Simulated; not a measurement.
Molecular dynamics, with input and output: C₂H₈Sn (part 1 of 2)

The run: molecular dynamics of C₂H₈Sn. Method and program: RKS B3LYP-D4/def2-SVP.

It belongs to a series of runs on one base structure; here: dynamics from the start. Figures and captions count atoms from 1; the log counts them from 0 in places.

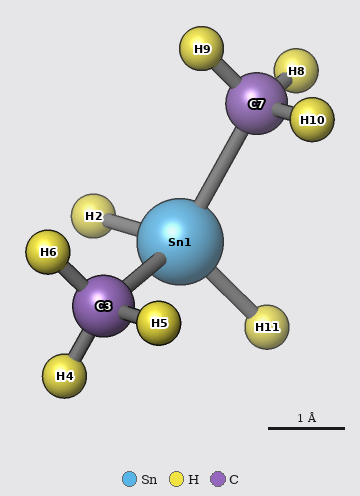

The input geometry (ball-and-stick view, seen at an oblique angle; atoms are numbered from 1 in the order of the input). Sticks mark near contacts. Bond lengths as drawn: C–H 1.10 Å, C–Sn 2.17 Å and H–Sn 1.73 Å.

**The input**
```yaml
crystal:
  periodic: [false, false, false]
  atoms:
    - { symbol: Sn, position_ang: [-0.035734, -0.063633, -0.108976] }
    - { symbol: H, position_ang: [-0.18432, -0.306392, 1.594392] }
    - { symbol: C, position_ang: [2.064829, 0.021127, -0.653783] }
    - { symbol: H, position_ang: [2.571098, -0.913467, -0.371865] }
    - { symbol: H, position_ang: [2.163983, 0.166463, -1.739599] }
    - { symbol: H, position_ang: [2.552041, 0.860461, -0.136009] }
    - { symbol: C, position_ang: [-1.017564, 1.790461, -0.669712] }
    - { symbol: H, position_ang: [-2.08393, 1.754078, -0.403661] }
    - { symbol: H, position_ang: [-0.548148, 2.635781, -0.145296] }
    - { symbol: H, position_ang: [-0.926185, 1.948922, -1.754369] }
    - { symbol: H, position_ang: [-0.79217, -1.388302, -0.918621] }
basis:
  gaussian: { orbitals: def2-SVP }
hamiltonian:
  xc: b3lyp
  dispersion: d4
md:
  timestep: 0.5
  n_steps: 150
  ensemble: nve
  temperature: 500.0
  initial_velocities: maxwell_boltzmann
  seed: 173948
```

Run on 2 threads of Arm Neoverse V2, 24 GiB of memory available, shared host.

Launched with:
```bash
dft run input.yaml --threads 2 --pin off --max-ram 3072MiB --backend cpu --events-out ev --progress --plain --runs-dir out
```

**Log**
```
Engine: dft, aarch64-unknown-linux-gnu
Functional definition: B3LYP
  parameter a0 = 0.2
  parameter ax = 0.72
  parameter ac = 0.81
  exchange = (1 - a0 - ax)*slater_x + ax*b88_x + a0*exact_x
  correlation = (1 - ac)*vwn_rpa_c + ac*lyp_c
1131 factors; integrals over basis functions are off by at most 4.1e-4 eV
mean field evaluation 1: about -8025.8767 eV, gradient 6.3e1 eV
mean field evaluation 2: about -8017.3529 eV, gradient 7.9e1 eV
mean field evaluation 4: about -8035.9237 eV, gradient 1.4e0 eV
mean field evaluation 8: about -8035.9401 eV, gradient 1.2e-2 eV
mean field -8035.94012360 eV, -295.3153525864 hartree, gradient 1.4e-5 eV, S^2 0.000000; 0 other end points of the search recorded, 0 dependent functions left out
the calculation of the forces begins
reference -8035.94038891 eV, -295.3153623364 hartree; 21, 21 occupied and 73, 73 virtual orbitals, 1131 factors
md step     0: t =     0.00 fs  T =   500.0 K  F+E_penalty+E_count = -8036.23112853 eV  E_kin = 0.581670 eV  conserved = -8035.64945853 eV  (23 SCF iters)
these checks for a lower state are left out or cut short: starts, cluster_reference, orbital_swaps, neighbouring_geometries, increment
1131 factors; integrals over basis functions are off by at most 4.2e-4 eV
mean field evaluation 16: about -8035.9205 eV, gradient 3.4e-3 eV
mean field -8035.93000181 eV, -295.3149806177 hartree, gradient 8.6e-5 eV, S^2 0.000000; 0 other end points of the search recorded, 0 dependent functions left out
the calculation of the forces begins
reference -8035.93026747 eV, -295.3149903805 hartree; 21, 21 occupied and 73, 73 virtual orbitals, 1131 factors
md step     1: t =     0.50 fs  T =   491.1 K  F+E_penalty+E_count = -8036.22064238 eV  E_kin = 0.571319 eV  conserved = -8035.64932356 eV  (25 SCF iters, 3 dispersion substeps)
[... from here on the SCF iterations and repeated set-up lines of each step are left out, up to the last step ...]
md step     2: t =     1.00 fs  T =   466.7 K  F+E_penalty+E_count = -8036.19172409 eV  E_kin = 0.542883 eV  conserved = -8035.64884078 eV  (25 SCF iters, 3 dispersion substeps)
md step     3: t =     1.50 fs  T =   433.2 K  F+E_penalty+E_count = -8036.15209392 eV  E_kin = 0.503940 eV  conserved = -8035.64815413 eV  (25 SCF iters, 3 dispersion substeps)
md step     4: t =     2.00 fs  T =   399.7 K  F+E_penalty+E_count = -8036.11252216 eV  E_kin = 0.465000 eV  conserved = -8035.64752230 eV  (25 SCF iters, 3 dispersion substeps)
md step     5: t =     2.50 fs  T =   374.5 K  F+E_penalty+E_count = -8036.08283966 eV  E_kin = 0.435635 eV  conserved = -8035.64720499 eV  (25 SCF iters, 3 dispersion substeps)
md step     6: t =     3.00 fs  T =   361.6 K  F+E_penalty+E_count = -8036.06801480 eV  E_kin = 0.420705 eV  conserved = -8035.64730972 eV  (25 SCF iters, 3 dispersion substeps)
md step     7: t =     3.50 fs  T =   360.0 K  F+E_penalty+E_count = -8036.06651907 eV  E_kin = 0.418788 eV  conserved = -8035.64773059 eV  (25 SCF iters, 3 dispersion substeps)
md step     8: t =     4.00 fs  T =   364.1 K  F+E_penalty+E_count = -8036.07186312 eV  E_kin = 0.423626 eV  conserved = -8035.64823744 eV  (25 SCF iters, 3 dispersion substeps)
md step     9: t =     4.50 fs  T =   367.4 K  F+E_penalty+E_count = -8036.07604387 eV  E_kin = 0.427420 eV  conserved = -8035.64862409 eV  (25 SCF iters, 3 dispersion substeps)
md step    10: t =     5.00 fs  T =   364.4 K  F+E_penalty+E_count = -8036.07275198 eV  E_kin = 0.423961 eV  conserved = -8035.64879062 eV  (24 SCF iters, 3 dispersion substeps)
md step    11: t =     5.50 fs  T =   352.7 K  F+E_penalty+E_count = -8036.05906383 eV  E_kin = 0.410333 eV  conserved = -8035.64873043 eV  (25 SCF iters, 3 dispersion substeps)
md step    12: t =     6.00 fs  T =   332.8 K  F+E_penalty+E_count = -8036.03568117 eV  E_kin = 0.387197 eV  conserved = -8035.64848419 eV  (25 SCF iters, 3 dispersion substeps)
md step    13: t =     6.50 fs  T =   307.9 K  F+E_penalty+E_count = -8036.00634989 eV  E_kin = 0.358238 eV  conserved = -8035.64811200 eV  (25 SCF iters, 3 dispersion substeps)
md step    14: t =     7.00 fs  T =   283.0 K  F+E_penalty+E_count = -8035.97687841 eV  E_kin = 0.329183 eV  conserved = -8035.64769499 eV  (25 SCF iters, 3 dispersion substeps)
md step    15: t =     7.50 fs  T =   263.4 K  F+E_penalty+E_count = -8035.95378802 eV  E_kin = 0.306446 eV  conserved = -8035.64734159 eV  (25 SCF iters, 3 dispersion substeps)
md step    16: t =     8.00 fs  T =   253.9 K  F+E_penalty+E_count = -8035.94256550 eV  E_kin = 0.295395 eV  conserved = -8035.64717097 eV  (25 SCF iters, 3 dispersion substeps)
md step    17: t =     8.50 fs  T =   256.6 K  F+E_penalty+E_count = -8035.94580841 eV  E_kin = 0.298539 eV  conserved = -8035.64726892 eV  (25 SCF iters, 3 dispersion substeps)
md step    18: t =     9.00 fs  T =   270.2 K  F+E_penalty+E_count = -8035.96193430 eV  E_kin = 0.314294 eV  conserved = -8035.64764009 eV  (25 SCF iters, 3 dispersion substeps)
md step    19: t =     9.50 fs  T =   289.6 K  F+E_penalty+E_count = -8035.98515270 eV  E_kin = 0.336961 eV  conserved = -8035.64819152 eV  (25 SCF iters, 3 dispersion substeps)
md step    20: t =    10.00 fs  T =   307.9 K  F+E_penalty+E_count = -8036.00693786 eV  E_kin = 0.358179 eV  conserved = -8035.64875901 eV  (25 SCF iters, 3 dispersion substeps)
md step    21: t =    10.50 fs  T =   317.6 K  F+E_penalty+E_count = -8036.01859728 eV  E_kin = 0.369437 eV  conserved = -8035.64916007 eV  (25 SCF iters, 3 dispersion substeps)
md step    22: t =    11.00 fs  T =   313.6 K  F+E_penalty+E_count = -8036.01411478 eV  E_kin = 0.364864 eV  conserved = -8035.64925087 eV  (25 SCF iters, 3 dispersion substeps)
md step    23: t =    11.50 fs  T =   295.2 K  F+E_penalty+E_count = -8035.99236402 eV  E_kin = 0.343387 eV  conserved = -8035.64897749 eV  (25 SCF iters, 3 dispersion substeps)
md step    24: t =    12.00 fs  T =   266.0 K  F+E_penalty+E_count = -8035.95786958 eV  E_kin = 0.309452 eV  conserved = -8035.64841757 eV  (25 SCF iters, 3 dispersion substeps)
md step    25: t =    12.50 fs  T =   233.6 K  F+E_penalty+E_count = -8035.91951285 eV  E_kin = 0.271732 eV  conserved = -8035.64778084 eV  (25 SCF iters, 3 dispersion substeps)
md step    26: t =    13.00 fs  T =   206.2 K  F+E_penalty+E_count = -8035.88725822 eV  E_kin = 0.239929 eV  conserved = -8035.64732962 eV  (25 SCF iters, 3 dispersion substeps)
md step    27: t =    13.50 fs  T =   189.9 K  F+E_penalty+E_count = -8035.86815517 eV  E_kin = 0.220917 eV  conserved = -8035.64723781 eV  (22 SCF iters, 3 dispersion substeps)
md step    28: t =    14.00 fs  T =   185.8 K  F+E_penalty+E_count = -8035.86369823 eV  E_kin = 0.216206 eV  conserved = -8035.64749234 eV  (22 SCF iters, 3 dispersion substeps)
md step    29: t =    14.50 fs  T =   190.9 K  F+E_penalty+E_count = -8035.86997139 eV  E_kin = 0.222046 eV  conserved = -8035.64792526 eV  (25 SCF iters, 3 dispersion substeps)
md step    30: t =    15.00 fs  T =   199.3 K  F+E_penalty+E_count = -8035.88013567 eV  E_kin = 0.231797 eV  conserved = -8035.64833846 eV  (25 SCF iters, 3 dispersion substeps)
md step    31: t =    15.50 fs  T =   205.3 K  F+E_penalty+E_count = -8035.88747092 eV  E_kin = 0.238866 eV  conserved = -8035.64860448 eV  (25 SCF iters, 3 dispersion substeps)
md step    32: t =    16.00 fs  T =   205.2 K  F+E_penalty+E_count = -8035.88745438 eV  E_kin = 0.238771 eV  conserved = -8035.64868301 eV  (25 SCF iters, 3 dispersion substeps)
md step    33: t =    16.50 fs  T =   197.7 K  F+E_penalty+E_count = -8035.87853514 eV  E_kin = 0.229951 eV  conserved = -8035.64858423 eV  (25 SCF iters, 3 dispersion substeps)
md step    34: t =    17.00 fs  T =   183.7 K  F+E_penalty+E_count = -8035.86206710 eV  E_kin = 0.213731 eV  conserved = -8035.64833631 eV  (25 SCF iters, 3 dispersion substeps)
md step    35: t =    17.50 fs  T =   166.7 K  F+E_penalty+E_count = -8035.84186646 eV  E_kin = 0.193884 eV  conserved = -8035.64798229 eV  (25 SCF iters, 3 dispersion substeps)
md step    36: t =    18.00 fs  T =   151.2 K  F+E_penalty+E_count = -8035.82346908 eV  E_kin = 0.175874 eV  conserved = -8035.64759518 eV  (25 SCF iters, 3 dispersion substeps)
md step    37: t =    18.50 fs  T =   142.4 K  F+E_penalty+E_count = -8035.81291423 eV  E_kin = 0.165632 eV  conserved = -8035.64728249 eV  (25 SCF iters, 3 dispersion substeps)
md step    38: t =    19.00 fs  T =   144.3 K  F+E_penalty+E_count = -8035.81503495 eV  E_kin = 0.167875 eV  conserved = -8035.64716039 eV  (22 SCF iters, 3 dispersion substeps)
md step    39: t =    19.50 fs  T =   158.5 K  F+E_penalty+E_count = -8035.83167258 eV  E_kin = 0.184370 eV  conserved = -8035.64730266 eV  (25 SCF iters, 3 dispersion substeps)
md step    40: t =    20.00 fs  T =   183.0 K  F+E_penalty+E_count = -8035.86057617 eV  E_kin = 0.212879 eV  conserved = -8035.64769692 eV  (25 SCF iters, 3 dispersion substeps)
md step    41: t =    20.50 fs  T =   212.7 K  F+E_penalty+E_count = -8035.89563003 eV  E_kin = 0.247391 eV  conserved = -8035.64823869 eV  (25 SCF iters, 3 dispersion substeps)
md step    42: t =    21.00 fs  T =   240.4 K  F+E_penalty+E_count = -8035.92849156 eV  E_kin = 0.279725 eV  conserved = -8035.64876655 eV  (25 SCF iters, 3 dispersion substeps)
md step    43: t =    21.50 fs  T =   259.6 K  F+E_penalty+E_count = -8035.95111220 eV  E_kin = 0.301998 eV  conserved = -8035.64911388 eV  (25 SCF iters, 3 dispersion substeps)
md step    44: t =    22.00 fs  T =   265.8 K  F+E_penalty+E_count = -8035.95833149 eV  E_kin = 0.309173 eV  conserved = -8035.64915875 eV  (25 SCF iters, 3 dispersion substeps)
md step    45: t =    22.50 fs  T =   258.6 K  F+E_penalty+E_count = -8035.94974262 eV  E_kin = 0.300874 eV  conserved = -8035.64886857 eV  (25 SCF iters, 3 dispersion substeps)
md step    46: t =    23.00 fs  T =   242.2 K  F+E_penalty+E_count = -8035.93011793 eV  E_kin = 0.281782 eV  conserved = -8035.64833561 eV  (25 SCF iters, 3 dispersion substeps)
md step    47: t =    23.50 fs  T =   223.6 K  F+E_penalty+E_count = -8035.90789347 eV  E_kin = 0.260123 eV  conserved = -8035.64777013 eV  (25 SCF iters, 3 dispersion substeps)
md step    48: t =    24.00 fs  T =   210.2 K  F+E_penalty+E_count = -8035.89190472 eV  E_kin = 0.244490 eV  conserved = -8035.64741429 eV  (25 SCF iters, 3 dispersion substeps)
md step    49: t =    24.50 fs  T =   206.6 K  F+E_penalty+E_count = -8035.88771178 eV  E_kin = 0.240305 eV  conserved = -8035.64740658 eV  (22 SCF iters, 3 dispersion substeps)
md step    50: t =    25.00 fs  T =   213.0 K  F+E_penalty+E_count = -8035.89550140 eV  E_kin = 0.247799 eV  conserved = -8035.64770286 eV  (25 SCF iters, 3 dispersion substeps)
md step    51: t =    25.50 fs  T =   225.7 K  F+E_penalty+E_count = -8035.91070293 eV  E_kin = 0.262576 eV  conserved = -8035.64812688 eV  (25 SCF iters, 3 dispersion substeps)
md step    52: t =    26.00 fs  T =   239.1 K  F+E_penalty+E_count = -8035.92661190 eV  E_kin = 0.278117 eV  conserved = -8035.64849512 eV  (25 SCF iters, 3 dispersion substeps)
md step    53: t =    26.50 fs  T =   248.0 K  F+E_penalty+E_count = -8035.93722245 eV  E_kin = 0.288519 eV  conserved = -8035.64870320 eV  (25 SCF iters, 3 dispersion substeps)
md step    54: t =    27.00 fs  T =   249.5 K  F+E_penalty+E_count = -8035.93895452 eV  E_kin = 0.290225 eV  conserved = -8035.64872914 eV  (25 SCF iters, 3 dispersion substeps)
md step    55: t =    27.50 fs  T =   242.9 K  F+E_penalty+E_count = -8035.93113676 eV  E_kin = 0.282545 eV  conserved = -8035.64859181 eV  (25 SCF iters, 3 dispersion substeps)
md step    56: t =    28.00 fs  T =   229.9 K  F+E_penalty+E_count = -8035.91578516 eV  E_kin = 0.267463 eV  conserved = -8035.64832208 eV  (25 SCF iters, 3 dispersion substeps)
md step    57: t =    28.50 fs  T =   214.2 K  F+E_penalty+E_count = -8035.89710704 eV  E_kin = 0.249144 eV  conserved = -8035.64796314 eV  (27 SCF iters, 3 dispersion substeps)
md step    58: t =    29.00 fs  T =   200.4 K  F+E_penalty+E_count = -8035.88074825 eV  E_kin = 0.233160 eV  conserved = -8035.64758796 eV  (28 SCF iters, 3 dispersion substeps)
md step    59: t =    29.50 fs  T =   193.6 K  F+E_penalty+E_count = -8035.87258154 eV  E_kin = 0.225280 eV  conserved = -8035.64730166 eV  (26 SCF iters, 3 dispersion substeps)
md step    60: t =    30.00 fs  T =   197.6 K  F+E_penalty+E_count = -8035.87704027 eV  E_kin = 0.229827 eV  conserved = -8035.64721331 eV  (23 SCF iters, 3 dispersion substeps)
md step    61: t =    30.50 fs  T =   213.2 K  F+E_penalty+E_count = -8035.89544972 eV  E_kin = 0.248065 eV  conserved = -8035.64738426 eV  (23 SCF iters, 3 dispersion substeps)
md step    62: t =    31.00 fs  T =   238.4 K  F+E_penalty+E_count = -8035.92512022 eV  E_kin = 0.277332 eV  conserved = -8035.64778783 eV  (27 SCF iters, 3 dispersion substeps)
md step    63: t =    31.50 fs  T =   267.8 K  F+E_penalty+E_count = -8035.95979753 eV  E_kin = 0.311490 eV  conserved = -8035.64830758 eV  (27 SCF iters, 3 dispersion substeps)
md step    64: t =    32.00 fs  T =   294.6 K  F+E_penalty+E_count = -8035.99148756 eV  E_kin = 0.342712 eV  conserved = -8035.64877562 eV  (27 SCF iters, 3 dispersion substeps)
md step    65: t =    32.50 fs  T =   312.9 K  F+E_penalty+E_count = -8036.01306636 eV  E_kin = 0.364036 eV  conserved = -8035.64903040 eV  (27 SCF iters, 3 dispersion substeps)
md step    66: t =    33.00 fs  T =   319.6 K  F+E_penalty+E_count = -8036.02077215 eV  E_kin = 0.371797 eV  conserved = -8035.64897545 eV  (27 SCF iters, 3 dispersion substeps)
md step    67: t =    33.50 fs  T =   315.5 K  F+E_penalty+E_count = -8036.01565073 eV  E_kin = 0.367023 eV  conserved = -8035.64862778 eV  (27 SCF iters, 3 dispersion substeps)
md step    68: t =    34.00 fs  T =   305.2 K  F+E_penalty+E_count = -8036.00322194 eV  E_kin = 0.355089 eV  conserved = -8035.64813319 eV  (27 SCF iters, 3 dispersion substeps)
md step    69: t =    34.50 fs  T =   295.3 K  F+E_penalty+E_count = -8035.99119782 eV  E_kin = 0.343485 eV  conserved = -8035.64771331 eV  (25 SCF iters, 3 dispersion substeps)
md step    70: t =    35.00 fs  T =   291.0 K  F+E_penalty+E_count = -8035.98610494 eV  E_kin = 0.338556 eV  conserved = -8035.64754852 eV  (25 SCF iters, 3 dispersion substeps)
md step    71: t =    35.50 fs  T =   294.7 K  F+E_penalty+E_count = -8035.99055434 eV  E_kin = 0.342880 eV  conserved = -8035.64767469 eV  (25 SCF iters, 3 dispersion substeps)
md step    72: t =    36.00 fs  T =   304.9 K  F+E_penalty+E_count = -8036.00265605 eV  E_kin = 0.354673 eV  conserved = -8035.64798277 eV  (25 SCF iters, 3 dispersion substeps)
md step    73: t =    36.50 fs  T =   317.4 K  F+E_penalty+E_count = -8036.01760115 eV  E_kin = 0.369287 eV  conserved = -8035.64831421 eV  (24 SCF iters, 3 dispersion substeps)
md step    74: t =    37.00 fs  T =   327.9 K  F+E_penalty+E_count = -8036.03005963 eV  E_kin = 0.381503 eV  conserved = -8035.64855629 eV  (25 SCF iters, 3 dispersion substeps)
md step    75: t =    37.50 fs  T =   332.9 K  F+E_penalty+E_count = -8036.03598530 eV  E_kin = 0.387317 eV  conserved = -8035.64866850 eV  (25 SCF iters, 3 dispersion substeps)
md step    76: t =    38.00 fs  T =   330.7 K  F+E_penalty+E_count = -8036.03336941 eV  E_kin = 0.384717 eV  conserved = -8035.64865262 eV  (25 SCF iters, 3 dispersion substeps)
md step    77: t =    38.50 fs  T =   321.3 K  F+E_penalty+E_count = -8036.02231131 eV  E_kin = 0.373793 eV  conserved = -8035.64851867 eV  (25 SCF iters, 3 dispersion substeps)
md step    78: t =    39.00 fs  T =   306.5 K  F+E_penalty+E_count = -8036.00488527 eV  E_kin = 0.356608 eV  conserved = -8035.64827730 eV  (25 SCF iters, 3 dispersion substeps)
md step    79: t =    39.50 fs  T =   289.7 K  F+E_penalty+E_count = -8035.98492015 eV  E_kin = 0.336962 eV  conserved = -8035.64795842 eV  (25 SCF iters, 3 dispersion substeps)
md step    80: t =    40.00 fs  T =   274.9 K  F+E_penalty+E_count = -8035.96745592 eV  E_kin = 0.319826 eV  conserved = -8035.64762972 eV  (26 SCF iters, 3 dispersion substeps)
md step    81: t =    40.50 fs  T =   266.7 K  F+E_penalty+E_count = -8035.95763411 eV  E_kin = 0.310242 eV  conserved = -8035.64739201 eV  (25 SCF iters, 3 dispersion substeps)
md step    82: t =    41.00 fs  T =   268.0 K  F+E_penalty+E_count = -8035.95912398 eV  E_kin = 0.311781 eV  conserved = -8035.64734303 eV  (25 SCF iters, 3 dispersion substeps)
md step    83: t =    41.50 fs  T =   279.5 K  F+E_penalty+E_count = -8035.97263813 eV  E_kin = 0.325110 eV  conserved = -8035.64752796 eV  (25 SCF iters, 3 dispersion substeps)
md step    84: t =    42.00 fs  T =   298.6 K  F+E_penalty+E_count = -8035.99527351 eV  E_kin = 0.347365 eV  conserved = -8035.64790882 eV  (25 SCF iters, 3 dispersion substeps)
md step    85: t =    42.50 fs  T =   320.4 K  F+E_penalty+E_count = -8036.02113063 eV  E_kin = 0.372759 eV  conserved = -8035.64837176 eV  (25 SCF iters, 3 dispersion substeps)
md step    86: t =    43.00 fs  T =   339.0 K  F+E_penalty+E_count = -8036.04309598 eV  E_kin = 0.394330 eV  conserved = -8035.64876574 eV  (25 SCF iters, 3 dispersion substeps)
md step    87: t =    43.50 fs  T =   349.2 K  F+E_penalty+E_count = -8036.05519446 eV  E_kin = 0.406242 eV  conserved = -8035.64895284 eV  (25 SCF iters, 3 dispersion substeps)
md step    88: t =    44.00 fs  T =   348.9 K  F+E_penalty+E_count = -8036.05471394 eV  E_kin = 0.405855 eV  conserved = -8035.64885936 eV  (25 SCF iters, 3 dispersion substeps)
md step    89: t =    44.50 fs  T =   339.3 K  F+E_penalty+E_count = -8036.04329266 eV  E_kin = 0.394774 eV  conserved = -8035.64851883 eV  (25 SCF iters, 3 dispersion substeps)
md step    90: t =    45.00 fs  T =   325.1 K  F+E_penalty+E_count = -8036.02633416 eV  E_kin = 0.378255 eV  conserved = -8035.64807950 eV  (25 SCF iters, 3 dispersion substeps)
md step    91: t =    45.50 fs  T =   312.0 K  F+E_penalty+E_count = -8036.01069838 eV  E_kin = 0.362955 eV  conserved = -8035.64774372 eV  (25 SCF iters, 3 dispersion substeps)
md step    92: t =    46.00 fs  T =   304.3 K  F+E_penalty+E_count = -8036.00162300 eV  E_kin = 0.353968 eV  conserved = -8035.64765529 eV  (24 SCF iters, 3 dispersion substeps)
md step    93: t =    46.50 fs  T =   303.2 K  F+E_penalty+E_count = -8036.00054286 eV  E_kin = 0.352726 eV  conserved = -8035.64781690 eV  (25 SCF iters, 3 dispersion substeps)
md step    94: t =    47.00 fs  T =   306.8 K  F+E_penalty+E_count = -8036.00500314 eV  E_kin = 0.356893 eV  conserved = -8035.64811029 eV  (25 SCF iters, 3 dispersion substeps)
md step    95: t =    47.50 fs  T =   311.2 K  F+E_penalty+E_count = -8036.01039414 eV  E_kin = 0.362002 eV  conserved = -8035.64839210 eV  (24 SCF iters, 3 dispersion substeps)
md step    96: t =    48.00 fs  T =   312.5 K  F+E_penalty+E_count = -8036.01213859 eV  E_kin = 0.363565 eV  conserved = -8035.64857336 eV  (25 SCF iters, 3 dispersion substeps)
md step    97: t =    48.50 fs  T =   308.2 K  F+E_penalty+E_count = -8036.00714330 eV  E_kin = 0.358512 eV  conserved = -8035.64863120 eV  (25 SCF iters, 3 dispersion substeps)
md step    98: t =    49.00 fs  T =   297.2 K  F+E_penalty+E_count = -8035.99427005 eV  E_kin = 0.345694 eV  conserved = -8035.64857631 eV  (25 SCF iters, 3 dispersion substeps)
md step    99: t =    49.50 fs  T =   280.1 K  F+E_penalty+E_count = -8035.97425034 eV  E_kin = 0.325828 eV  conserved = -8035.64842255 eV  (25 SCF iters, 3 dispersion substeps)
md step   100: t =    50.00 fs  T =   259.0 K  F+E_penalty+E_count = -8035.94947603 eV  E_kin = 0.301292 eV  conserved = -8035.64818367 eV  (25 SCF iters, 3 dispersion substeps)
md step   101: t =    50.50 fs  T =   237.1 K  F+E_penalty+E_count = -8035.92373273 eV  E_kin = 0.275842 eV  conserved = -8035.64789023 eV  (26 SCF iters, 3 dispersion substeps)
md step   102: t =    51.00 fs  T =   218.4 K  F+E_penalty+E_count = -8035.90165646 eV  E_kin = 0.254052 eV  conserved = -8035.64760420 eV  (25 SCF iters, 3 dispersion substeps)
md step   103: t =    51.50 fs  T =   206.6 K  F+E_penalty+E_count = -8035.88772640 eV  E_kin = 0.240315 eV  conserved = -8035.64741171 eV  (24 SCF iters, 3 dispersion substeps)
md step   104: t =    52.00 fs  T =   204.2 K  F+E_penalty+E_count = -8035.88492446 eV  E_kin = 0.237533 eV  conserved = -8035.64739110 eV  (22 SCF iters, 3 dispersion substeps)
```

The B3LYP-D4/def2-SVP dynamics run behind this (11 atoms in its input) took 5.1 min of wall time on 2 threads of Arm Neoverse V2. The machine was shared with other jobs. The program was a development build.
